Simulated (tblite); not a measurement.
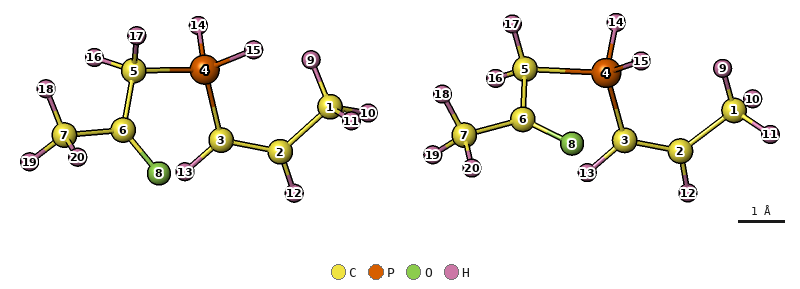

Two geometries of C₆H₁₂OP (charge +1), drawn at one scale. One is the start of a relaxation, the other its converged end. A ball-and-stick model, seen at a tilt.

All numbers below come from tblite, GFN2-xTB geometry optimisation, gas phase. 

> Which one is relaxed?

The right one is the relaxed one. The largest move after the best rigid fit is that of H17, 0.84 Å. By element the largest moves are H 0.84 Å, O 0.83 Å, P 0.30 Å, C 0.29 Å. Some distances before and after: P4–O8 2.930 → 2.411 Å, P4–H15 1.427 → 1.371 Å, C1–H10 1.131 → 1.090 Å, C5–C6 1.483 → 1.522 Å. Among the angles between lasting bonds that change: P4–C5–C6 112.4° → 99.4°, C5–C6–O8 124.0° → 113.8°, C6–C5–H17 106.5° → 113.0°. Groups turn about C6–C7 by about 35°, P4–C5 by about 35°, C3–P4 by about 25°. Over 134 geometry steps the energy falls by 74.2 kJ/mol.

Timing: the GFN2-xTB geometry optimisation behind this (20 atoms in its input) took 1.8 s of wall time on one thread of Intel Xeon Platinum 8259CL, with a peak memory of 0.18 GiB. The host was shared, so the time is rough.
